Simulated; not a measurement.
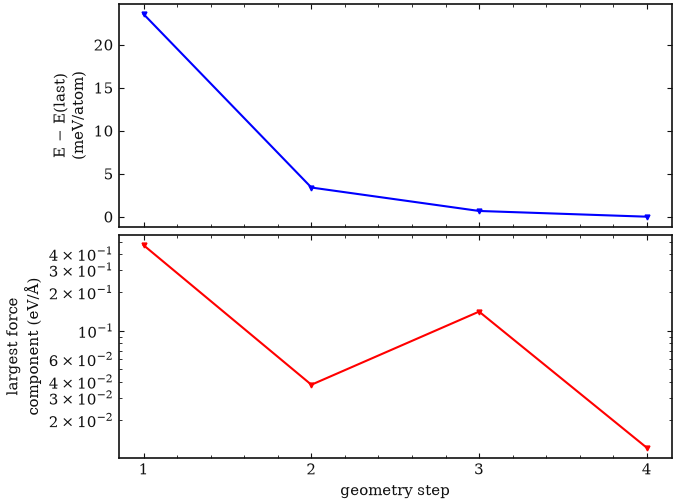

History of a geometry optimisation. The volume is held, while cell shape and atoms may move. A closing SCF on a freshly chosen basis isn't drawn.

The run: PaN$_{2}$ (P-3m1, 3 atoms in the cell), by DFT LDA, scalar-relativistic, plane waves, PAW; cutoff 420 eV, 6×6×4 k-mesh, Gaussian smearing of 0.05 eV, collinear spins.

### How did the optimisation end?

The optimisation met its thresholds at geometry 4, counting the start as the first. The energy fell by about 24 meV/atom from the first step to the last. The largest force component goes from about 0.47 eV/Å at the start to 0.012 eV/Å at the end. The cell changes shape at fixed volume (not drawn): a, b and c change by +2 %, +2 % and −3 %.

The LDA fixed-volume relaxation behind this (3 atoms in its input) took 11 s (wall time) on 4 threads (processor not recorded). The program was a development build.
